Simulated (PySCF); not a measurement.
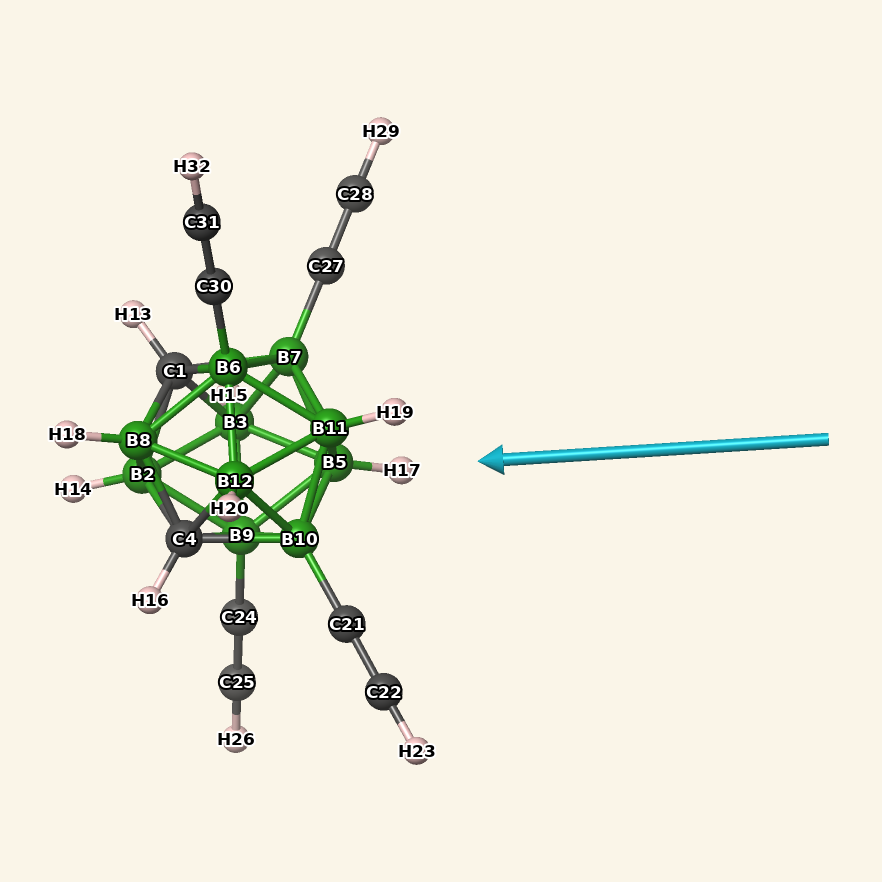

The arrow beside the molecule shows the direction of the dipole moment, from the negative to the positive end (its length means nothing). The computed structure is the end point of a GFN2-xTB optimisation. No frequency run is at hand to confirm it as a minimum. Properties computed with B97-D/pcSseg-1, gas phase (PySCF 2.14.0).

### Estimate the dipole moment.

2.44 D; it points from the side of H17, H19, H23, H29 to the side of H14, H18 (the outermost atoms at the two ends).

The geometry is semi-empirical. Around B such bond lengths and angles can be off by a tenth of an ångström or more and by several degrees, and values that hang on the shape move with them.

The B97-D/pcSseg-1 NMR shielding run behind this (32 atoms in its input) needed 86 s on one thread of Arm Neoverse N1, with a peak memory of 0.64 GiB. The host was shared with other jobs.
